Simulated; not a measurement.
# The band structure of In₂Se₃ quintuple layer monolayer

In₂Se₃ quintuple layer monolayer, with a = 3.960 Å in the plane. These bands were taken from a PBE calculation by the program (a plane-wave cutoff of 420 eV and 12 × 12 × 1 k-points). Zero is the top of the valence band.

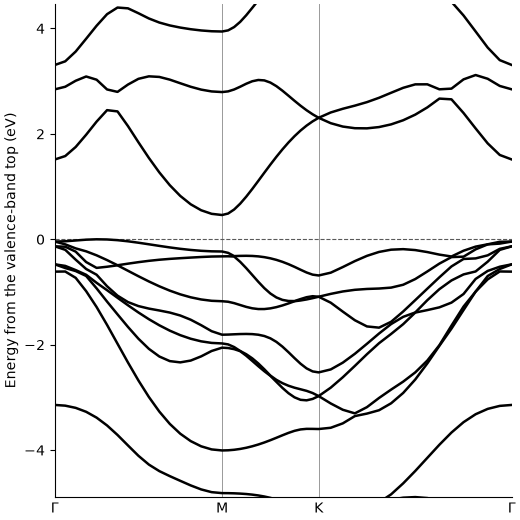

**Where on the path does the valence band peak?** Between Γ and M (about 25 % of the way from Γ).

**Where does the lowest empty state lie?** At M.

**Is the gap on this path direct, and how large is it?** Indirect, 0.46 eV; the smallest vertical gap is 0.69 eV.

Spin–orbit coupling is left out.

Run time: 10 s on 2 threads of AMD EPYC 9B45 (Zen 5), shared host (SCF, bands and DOS, PBE-D3(BJ), In2Se3, 5 atoms, k-mesh 12×12×1, cutoff 420 eV).
